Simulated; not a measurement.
Input

```
crystal:
  periodic: [false, false, false]
  atoms:
    - {symbol: Si, position_ang: [-0.674989, -0.143441, -0.002293]}
    - {symbol: N, position_ang: [1.219041, -0.013659, -0.364961]}
    - {symbol: O, position_ang: [-1.270032, -1.056867, -1.071054]}
    - {symbol: H, position_ang: [1.349456, 0.358088, -1.300908]}
    - {symbol: O, position_ang: [-0.935276, 1.481714, 0.034103]}
    - {symbol: O, position_ang: [-0.497578, -0.598924, 1.569692]}
    - {symbol: H, position_ang: [1.624491, -0.944156, -0.333072]}
    - {symbol: H, position_ang: [1.703286, 0.582890, 0.300166]}
    - {symbol: H, position_ang: [-1.595158, 1.769372, -0.599326]}
    - {symbol: H, position_ang: [-0.923038, -1.435119, 1.767653]}
basis:
  gaussian: {orbitals: def2-TZVPP}
hamiltonian: {xc: pbe0, dispersion: d4}
output: {orbitals: {seedname: orbitals}}
```

Command:

```sh
dft run in.yaml --threads 4 --pin off --events-out ev --progress --plain --max-ram 9574MiB
```

The product side of a reaction path; geometry: PBE0-D4/def2-TZVP.

Theory: RKS PBE0-D4/def2-TZVPP.

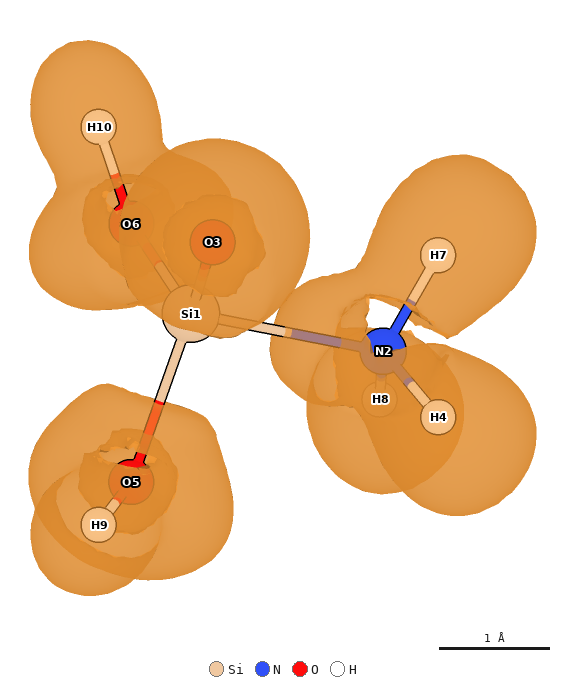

H₅NO₃Si. Isosurface of the ELF at 0.75 (orange), seen at a tilt. Core shells and regions of very low density are left out.

**Where are the electrons localised?**

The ELF exceeds this value in one region wrapped around O (its lone pairs, merged into a ring or cap), one joined region spread over several atoms (H, N), in which their bonds and any lone pairs are merged and two joined regions spread over several atoms (H, O), in which their bonds and any lone pairs are merged.

Values along some short contacts:
Si–O (1.53 Å): the ELF peaks at about 0.80 between the atoms; a polar covalent bond. Si–N (1.93 Å): the ELF peaks at about 0.95 between the atoms (a polar covalent bond).

Time and hardware: the PBE0-D4/def2-TZVPP run behind this (10 atoms in its input) took 2.2 s (wall time) on 4 threads of Arm Neoverse V2. The host was shared, so the time is rough. The program was a development build.
